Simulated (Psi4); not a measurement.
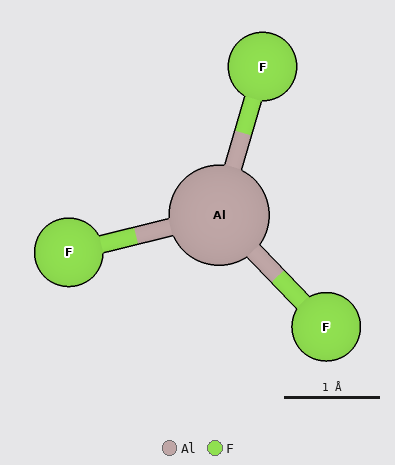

*The structure as given in the input (ball-and-stick view, seen on its broad side). Sticks mark near contacts.*

Bond lengths as drawn: Al–F 1.63 Å.

# Run report: AlF3, polarizability calculation (part 1 of 2)

AlF3, SMILES [F][Al]([F])[F], computed with CC2/pcseg-1, RHF (Psi4 1.11).

The geometry comes from this level: GFN2-xTB.

### The input (job.py)
```python
import psi4

psi4.set_memory('1600 MB')
psi4.set_num_threads(1)
psi4.core.set_output_file('run.log', False)

molecule = psi4.geometry("""
0 1
Al    -0.000200    -0.000290    -0.001260
F      1.630840    -0.027090     0.013490
F     -0.791540     1.425990    -0.016640
F     -0.839100    -1.398610     0.004400
""")

psi4.set_options(dict(freeze_core=True, scf_type='pk', omega=[1064, 'nm']))

energy_value, wavefunction = psi4.properties('cc2/pcseg-1', properties=['polarizability'], molecule=molecule, return_wfn=True)
print('E =', round(energy_value, 9))
for k, v in sorted(psi4.core.scalar_variables().items()):
    print(f'{k:45s} {v:18.10f}')
```

Launch command:
```bash
python job.py
```

### Output
```
=> Loading Basis Set <=

    Name: PCSEG-1
    Role: ORBITAL
    Keyword: BASIS

         ---------------------------------------------------------
                                   SCF
                              RHF Reference
                        1 Threads,   1525 MiB Core
         ---------------------------------------------------------

  ==> Geometry <==

    Molecular point group: c1
    Full point group: C1

    Geometry (in Angstrom), charge = 0, multiplicity = 1:

       Center              X                  Y                   Z               Mass
    ------------   -----------------  -----------------  -----------------  -----------------
         AL          -0.000180987272    -0.000262431544    -0.001137957472    26.981538530000
         F            1.630859012728    -0.027062431544     0.013612042528    18.998403162730
         F           -0.791520987272     1.426017568456    -0.016517957472    18.998403162730
         F           -0.839080987272    -1.398582431544     0.004522042528    18.998403162730

  Running in c1 symmetry.

  Rotational constants: A =      0.22238  B =      0.22233  C =      0.11118 [cm^-1]
  Rotational constants: A =   6666.79717  B =   6665.36887  C =   3333.04374 [MHz]
  Nuclear repulsion =  159.395255335653616

  Charge       = 0
  Multiplicity = 1
  Electrons    = 40
  Nalpha       = 20
  Nbeta        = 20

  ==> Algorithm <==

  SCF Algorithm Type is PK.
  DIIS enabled.
  MOM disabled.
  Fractional occupation disabled.
  Guess Type is SAD.
  Energy threshold   = 1.00e-10
  Density threshold  = 1.00e-10
  Integral threshold = 1.00e-12

  ==> Primary Basis <==

  Basis Set: PCSEG-1
    Blend: PCSEG-1
    Number of shells: 26
    Number of basis functions: 60
    Number of Cartesian functions: 64
    Spherical Harmonics?: true
    Max angular momentum: 2

  ==> Integral Setup <==

  Using in-core PK algorithm.
   Calculation information:
      Number of atoms:                   4
      Number of AO shells:              26
      Number of primitives:             61
      Number of atomic orbitals:        64
      Number of basis functions:        60

      Integral cutoff                 1.00e-12
      Number of threads:                 1

  Performing in-core PK
  Using 3350730 doubles for integral storage.
  We computed 53801 shell quartets total.
  Whereas there are 61776 unique shell quartets.

  ==> DiskJK: Disk-Based J/K Matrices <==

    J tasked:                  Yes
    K tasked:                  Yes
    wK tasked:                  No
    Memory [MiB]:             1144
    Schwarz Cutoff:          1E-12

  Minimum eigenvalue in the overlap matrix is 3.5420832785E-02.
  Reciprocal condition number of the overlap matrix is 1.1535765672E-02.
    Using symmetric orthogonalization.

  ==> Pre-Iterations <==

  SCF Guess: Superposition of Atomic Densities via on-the-fly atomic UHF (no occupation information).

   -------------------------
    Irrep   Nso     Nmo
   -------------------------
     A         60      60
   -------------------------
    Total      60      60
   -------------------------

  ==> Iterations <==

                        Total Energy        Delta E     RMS |[F,P]|

   @RHF iter SAD:  -538.88882908375365   -5.38889e+02   0.00000e+00
   @RHF iter   1:  -540.22604765136646   -1.33722e+00   1.02279e-02 ADIIS/DIIS
   @RHF iter   2:  -540.29938367109730   -7.33360e-02   7.07231e-03 ADIIS/DIIS
   @RHF iter   3:  -540.35289211212330   -5.35084e-02   2.25603e-04 ADIIS/DIIS
   @RHF iter   4:  -540.35300858661162   -1.16474e-04   3.46050e-05 DIIS
   @RHF iter   5:  -540.35301279092914   -4.20432e-06   1.00779e-05 DIIS
   @RHF iter   6:  -540.35301325460716   -4.63678e-07   1.72194e-06 DIIS
   @RHF iter   7:  -540.35301326651756   -1.19104e-08   2.48355e-07 DIIS
   @RHF iter   8:  -540.35301326661306   -9.54969e-11   1.17675e-07 DIIS
   @RHF iter   9:  -540.35301326663421   -2.11458e-11   1.95484e-08 DIIS
   @RHF iter  10:  -540.35301326663523   -1.02318e-12   3.21175e-09 DIIS
   @RHF iter  11:  -540.35301326663546   -2.27374e-13   5.09373e-10 DIIS
   @RHF iter  12:  -540.35301326663523    2.27374e-13   5.47305e-11 DIIS
  Energy and wave function converged.

  ==> Post-Iterations <==

    Orbital Energies [Eh]
    ---------------------

    Doubly Occupied:

       1A    -58.562930     2A    -26.270642     3A    -26.270508
       4A    -26.270481     5A     -4.991496     6A     -3.317624
       7A     -3.316186     8A     -3.316173     9A     -1.595379
      10A     -1.582821    11A     -1.582658    12A     -0.742549
      13A     -0.698822    14A     -0.698732    15A     -0.676065
      16A     -0.667285    17A     -0.667228    18A     -0.657960
      19A     -0.657813    20A     -0.640629

    Virtual:

      21A      0.053636    22A      0.070324    23A      0.140453
      24A      0.140479    25A      0.251623    26A      0.334276
      27A      0.442559    28A      0.442758    29A      0.774026
      30A      0.774171    31A      0.925514    32A      1.099035
      33A      1.099168    34A      1.357578    35A      1.357679
      36A      1.366160    37A      1.405103    38A      1.405146
      39A      1.438893    40A      1.448688    41A      1.464149
      42A      1.464198    43A      2.297064    44A      2.297397
      45A      2.303426    46A      2.724131    47A      2.765338
      48A      2.765468    49A      2.768853    50A      2.769003
      51A      2.769910    52A      2.781505    53A      2.825203
      54A      2.935958    55A      2.936181    56A      2.995046
      57A      2.995210    58A      3.286310    59A      3.333954
      60A      3.334516

    Final Occupation by Irrep:
              A
    DOCC [    20 ]
    NA   [    20 ]
    NB   [    20 ]

  @RHF Final Energy:  -540.35301326663523

   => Energetics <=

    Nuclear Repulsion Energy =            159.3952553356536157
    One-Electron Energy =               -1073.1285725555217141
    Two-Electron Energy =                 373.3803039532328967
    Total Energy =                       -540.3530132666352301

Computation Completed

Properties will be evaluated at   0.000000,   0.000000,   0.000000 [a0]

Properties computed using the SCF density matrix

 Multipole Moments:

 ------------------------------------------------------------------------------------
     Multipole            Electronic (a.u.)      Nuclear  (a.u.)        Total (a.u.)
 ------------------------------------------------------------------------------------

 L = 1.  Multiply by 2.5417464519 to convert [e a0] to [Debye]
 Dipole X            :         -0.0010656           -0.0000746           -0.0011402
 Dipole Y            :         -0.0014962           -0.0001082           -0.0016044
 Dipole Z            :         -0.0058499           -0.0004692           -0.0063191
 Magnitude           :                                                    0.0066185

 ------------------------------------------------------------------------------------

	total time  =          1 seconds =       0.02 minutes
 MINTS: Wrapper to libmints.

   Calculation information:
      Number of threads:                 1
      Number of atoms:                   4
      Number of AO shells:              26
      Number of SO shells:              26
      Number of primitives:             61
      Number of atomic orbitals:        64
      Number of basis functions:        60

      Number of irreps:                  1
      Integral cutoff                 1.00e-12
      Number of functions per irrep: [  60 ]

 OEINTS: Overlap, kinetic, potential, dipole, and quadrupole integrals
         stored in file 35.

      Computing two-electron integrals...done
      Computed 1482025 non-zero two-electron integrals.
        Stored in file 33.

	Wfn Parameters:
	--------------------
	Wavefunction         = CC2
	Number of irreps     = 1
	Number of MOs        = 60
	Number of active MOs = 52
	AO-Basis             = NONE
	Semicanonical        = false
	Reference            = RHF
	Print Level          = 1

	IRREP	# MOs	# FZDC	# DOCC	# SOCC	# VIRT	# FZVR
	-----	-----	------	------	------	------	------
	 A	   60	    8	    12	    0	    40	    0
	Transforming integrals...
	IWL integrals will be deleted.
	(OO|OO)...
	Presorting SO-basis two-electron integrals.
	Sorting File: SO Ints (nn|nn) nbuckets = 1
	Constructing frozen core operators
	Starting first half-transformation.
	Sorting half-transformed integrals.
	First half integral transformation complete.
	Starting second half-transformation.
	Two-electron integral transformation complete.
	(OO|OV)...
	Starting second half-transformation.
	Two-electron integral transformation complete.
	(OO|VV)...
	Starting second half-transformation.
	Two-electron integral transformation complete.
	(OV|OO)...
	Starting first half-transformation.
	Sorting half-transformed integrals.
	First half integral transformation complete.
	Starting second half-transformation.
	Two-electron integral transformation complete.
	(OV|OV)...
	Starting second half-transformation.
	Two-electron integral transformation complete.
	(OV|VV)...
	Starting second half-transformation.
	Two-electron integral transformation complete.
	(VV|OO)...
	Starting first half-transformation.
	Sorting half-transformed integrals.
	First half integral transformation complete.
	Starting second half-transformation.
	Two-electron integral transformation complete.
	(VV|OV)...
	Starting second half-transformation.
	Two-electron integral transformation complete.
	(VV|VV)...
	Starting second half-transformation.
	Two-electron integral transformation complete.
	Frozen core energy     =   -577.75299593471004

	Size of irrep 0 of <ab|cd> integrals:      2.560 (MW) /     20.480 (MB)
	Total:                                     2.560 (MW) /     20.480 (MB)

	Size of irrep 0 of <ia|bc> integrals:      0.768 (MW) /      6.144 (MB)
	Total:                                     0.768 (MW) /      6.144 (MB)

	Size of irrep 0 of tijab amplitudes:       0.230 (MW) /      1.843 (MB)
	Total:                                     0.230 (MW) /      1.843 (MB)

	Nuclear Rep. energy          =    159.39525533565362
	SCF energy                   =   -540.35301326663523
	One-electron energy          =   -222.25466125920977
	Two-electron energy          =    100.25938859163081
	Reference energy             =   -540.35301326663534

	total time  =          0 seconds =       0.00 minutes
            **************************
            *                        *
            *        CCENERGY        *
            *                        *
            **************************

    Nuclear Rep. energy (wfn)     =  159.395255335653616
    SCF energy          (wfn)     = -540.353013266635230
    Reference energy    (file100) = -540.353013266635344

    Input parameters:
    -----------------
    Wave function   =     CC2
    Reference wfn   =     RHF
    Brueckner       =     No
    Memory (Mbytes) =     1600.0
    Maxiter         =     50
    R_Convergence   =     1.0e-07
    E_Convergence   =     1.0e-08
    Restart         =     Yes
    DIIS            =     Yes
    AO Basis        =     NONE
    ABCD            =     NEW
    Cache Level     =     2
    Cache Type      =     LOW
    Print Level     =     1
    Num. of threads =     1
    # Amps to Print =     10
    Print MP2 Amps? =     No
    Analyze T2 Amps =     No
    Print Pair Ener =     No
    Local CC        =     No
    SCS-MP2         =     False
    SCSN-MP2        =     False
    SCS-CCSD        =     False

MP2 correlation energy -0.6134926790113243
                Solving CC Amplitude Equations
                ------------------------------
  Iter             Energy              RMS        T1Diag      D1Diag    New D1Diag    D2Diag
  ----     ---------------------    ---------   ----------  ----------  ----------   --------
     0        -0.613492679011324    0.000e+00    0.000000    0.000000    0.000000    0.104843
     1        -0.612647499937953    5.656e-02    0.011546    0.033801    0.033801    0.104843
     2        -0.619066645689338    1.717e-02    0.012471    0.037622    0.037622    0.109442
     3        -0.620960623900555    1.084e-02    0.015629    0.048917    0.048917    0.111362
     4        -0.620940672361918    1.397e-03    0.015874    0.050109    0.050109    0.111573
     5        -0.620936466897849    5.592e-04    0.015926    0.050616    0.050616    0.111586
     6        -0.620936773198455    1.115e-04    0.015932    0.050706    0.050706    0.111581
     7        -0.620937667404666    3.659e-05    0.015934    0.050738    0.050738    0.111582
     8        -0.620937660971853    1.034e-05    0.015934    0.050743    0.050743    0.111583
     9        -0.620937584935816    2.838e-06    0.015934    0.050743    0.050743    0.111582
    10        -0.620937551212252    8.254e-07    0.015934    0.050744    0.050744    0.111582
    11        -0.620937556074496    1.899e-07    0.015934    0.050744    0.050744    0.111582
    12        -0.620937554735786    4.890e-08    0.015934    0.050744    0.050744    0.111582

    Iterations converged.
```

The Psi4 run behind this (4 atoms in its input) took 13 s of wall time on one thread of Intel Xeon Platinum 8488C (Sapphire Rapids). The host was shared with other jobs.
